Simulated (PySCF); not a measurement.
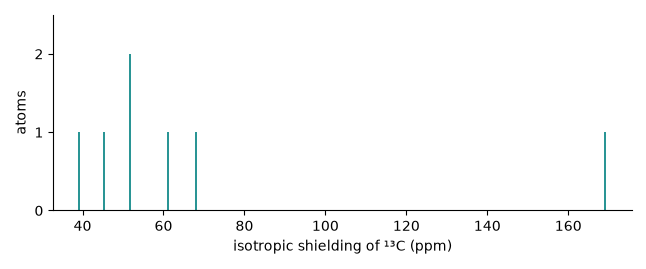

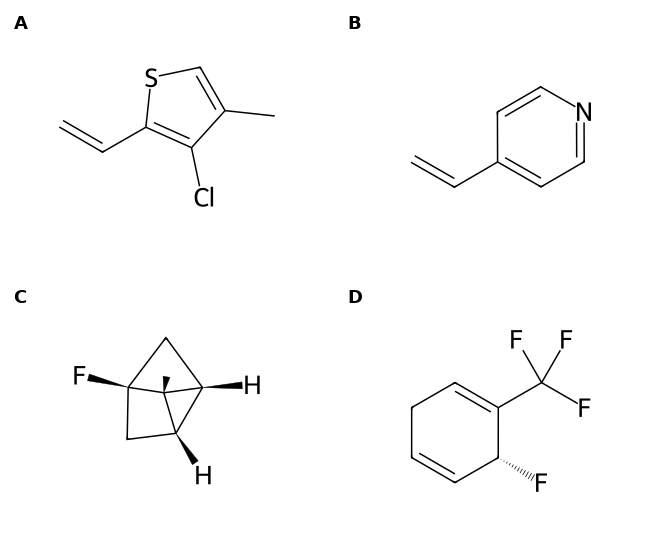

The sticks are computed shieldings of one of the molecules, for one fixed geometry (GFN2-xTB) with near-equal lines merged to their mean. Low shielding means a high chemical shift. Method: GIAO PBE0/pcSseg-1 NMR shielding, non-relativistic, gas phase (PySCF 2.14.0).

> Which molecule gives this pattern?

A, `C=Cc1scc(C)c1Cl`. Its 7 C atoms give lines at 39.2, 45.4, 51.8 (2 atoms), 61.0, 67.9, 169.2 ppm.

Run times: 4 timed runs behind this (PBE0/pcSseg-1 NMR shielding; inputs of 15 to 17 atoms) needed 21 to 42 s of wall time each, on one thread (processor not recorded).
